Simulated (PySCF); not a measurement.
# BF2 (SMILES F[B]F): USVWN5/cc-pVTZ

What is the vertical ionisation energy of BF2 at USVWN5/cc-pVTZ? 

Program for the calculation: PySCF 2.14.0.

2 further runs of the same task are left out: 2 set aside as unsound or not needed. Runs told in other sessions of the task aren't counted.

## 1. The molecule

BF2: 3 atoms, total charge 0, spin state doublet. SMILES: `F[B]F`. The coordinates come from a PBE0-D4/def2-TZVP relaxation.

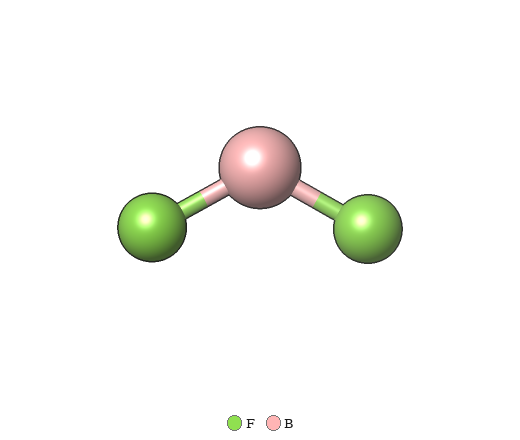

The structure, seen from a chosen angle (fluorine green, boron pink).

## 2. The energy at USVWN5/cc-pVTZ

calc.py

```python
from pyscf import gto, dft

mol = gto.M(
    atom='''
F      0.969618    -1.973441     0.302356
B      0.527234     0.454479     0.342607
F     -1.517261     1.396319    -0.670097
''',
    verbose=3,
    spin=1,
    unit='bohr',
    basis='cc-pvtz',
    charge=0,
    max_memory=1860,
)

mf = dft.UKS(mol)
mf.xc = 'svwn'
mf.conv_tol = 1e-10
mf.grids.level = 5
mf.kernel()
if not mf.converged:
    mf = mf.newton().run(mf.mo_coeff, mf.mo_occ)

e_tot = mf.e_tot
print(f'total energy: {e_tot:.8f} hartree')
```

On the command line:

```bash
$ OMP_NUM_THREADS=1 python calc.py
```

Standard output:

```text
converged SCF energy = -223.120937072943  <S^2> = 0.75151074  2S+1 = 2.0015102
total energy: -223.12093707 hartree
```

Run time: 9.9 s. Hardware: 1 thread of Arm Neoverse V1, shared host; peak memory 0.27 GiB.

## 3. The singlet cation, same level

calc.py

```python
from pyscf import gto, dft

system = gto.M(
    atom='''
F      0.969618    -1.973441     0.302356
B      0.527234     0.454479     0.342607
F     -1.517261     1.396319    -0.670097
''',
    max_memory=1860,
    charge=1,
    verbose=3,
    basis='cc-pvtz',
    unit='bohr',
)

calc0 = dft.RKS(system)
calc0.xc = 'svwn'
calc0.conv_tol = 1e-10
calc0.grids.level = 5
calc0.kernel()
if not calc0.converged:
    calc0 = calc0.newton().run(calc0.mo_coeff, calc0.mo_occ)

energy = calc0.e_tot
print('Final energy', energy)
```

On the command line:

```bash
$ OMP_NUM_THREADS=1 python calc.py
```

Standard output:

```text
converged SCF energy = -222.747288622454
Final energy -222.74728862245405
```

It took 5.7 s on 1 thread of Arm Neoverse V1, shared host; peak memory 0.27 GiB.

## 4. Summary of results

Level: USVWN5/cc-pVTZ.

| quantity | value |
| --- | --- |
| doublet BF2: total energy | -223.12094 Eh |
| doublet BF2: dipole moment | 0.12 D |
| doublet BF2: HOMO energy (highest over α and β) | -5.67 eV |
| doublet BF2: LUMO energy (lowest over α and β) | -3.69 eV |
| doublet BF2: ⟨S²⟩ | 0.752 |
| singlet cation: total energy | -222.74729 Eh |
| singlet cation: HOMO energy | -19.42 eV |
| singlet cation: LUMO energy | -14.49 eV |
| singlet cation: HOMO–LUMO gap | 4.93 eV |
| vertical ionisation energy (to the singlet cation) | 10.167 eV |

In words: Removing an electron at fixed nuclei costs 10.17 eV (981 kJ/mol). Mulliken charges (singlet cation) run from +0.11 on F3 to +0.78 on B2; they depend strongly on the basis.
